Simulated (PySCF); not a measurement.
# C$_{6}$H$_{11}$FS$_{2}$Si: what the fields show

```xyz
21

F     1.3204   -1.2240    1.3529
C     0.9205   -1.1047    0.0440
S     2.3972   -0.8828   -1.0178
C     3.2158    0.4690   -0.1321
S     2.4306    2.1078   -0.2869
Si    0.5522    1.6535    0.6537
C    -0.0962    0.0179   -0.0955
C    -1.3921   -0.3917    0.5686
C    -2.3914   -1.2233   -0.1784
C    -2.6792    0.2192    0.1104
H     0.5027   -2.0752   -0.2487
H     4.2065    0.5544   -0.5704
H     3.2888    0.1974    0.9181
H     0.7712    1.4886    2.0874
H    -0.3179    2.7541    0.2809
H    -0.2729    0.1442   -1.1685
H    -1.2877   -0.5859    1.6290
H    -2.9422   -1.9768    0.3634
H    -2.1657   -1.5015   -1.1970
H    -3.4290    0.4599    0.8476
H    -2.6404    0.9167   -0.7123
```

Geometry: GFN2-xTB.

The calculation used PBE0/pcSseg-1, SCF density, gas phase, non-relativistic (PySCF).

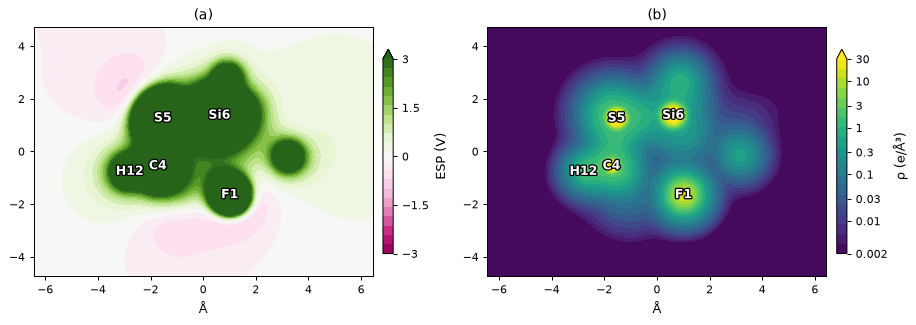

Figure 1. (a) electrostatic potential; (b) electron density on the plane of atoms S5, C4 and H12.

> Interpret the plot.

- Atoms in the plane: F, C, S, Si and H.
- C–S (1.82 Å): ρ at the midpoint is about 1.2 e/Å³.
- Si–S (2.15 Å): ρ at the midpoint is about 0.84 e/Å³.
- C–H (1.09 Å): ρ at the midpoint is about 2 e/Å³.
- In this plane, outside the dense part of the molecule, the potential is most negative (−0.7 V) near S5.

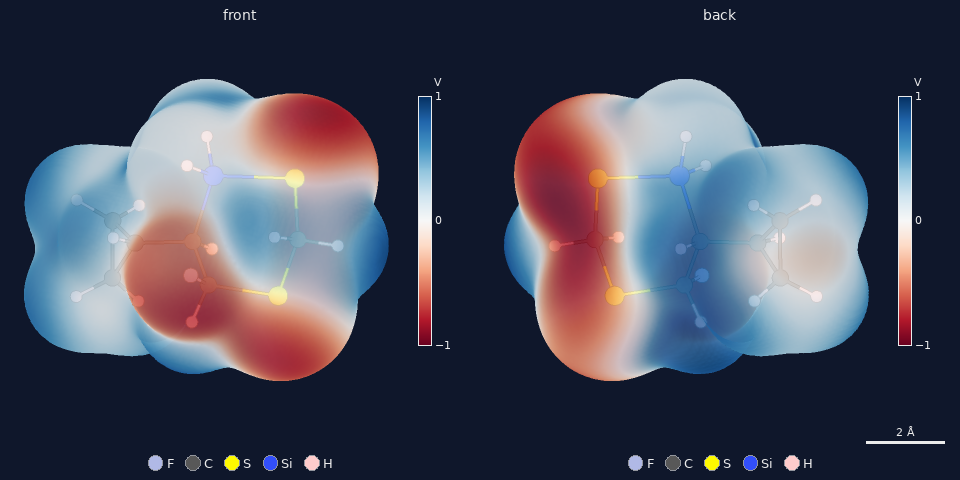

Figure 2. The molecular electrostatic potential painted on the density surface at 0.001 e/bohr³, seen from the front and from behind; the colour scale runs from red (negative) to blue (positive).

> Which sites attract a positive test charge, and which a negative one?

A positive charge is drawn to the negative regions and a negative charge to the positive ones. The most negative region (about −0.9 V) lies over S5, the most positive (about +0.9 V) over H11 and H12.

> How polar is the molecule by this calculation?

Its dipole moment is 2.21 D.

The PBE0/pcSseg-1 NMR shielding run behind this (21 atoms in its input) took 73 s (wall time) on one thread of Intel Xeon Platinum 8488C, with a peak memory of 1.1 GiB. The host was shared with other jobs, which can slow a run.
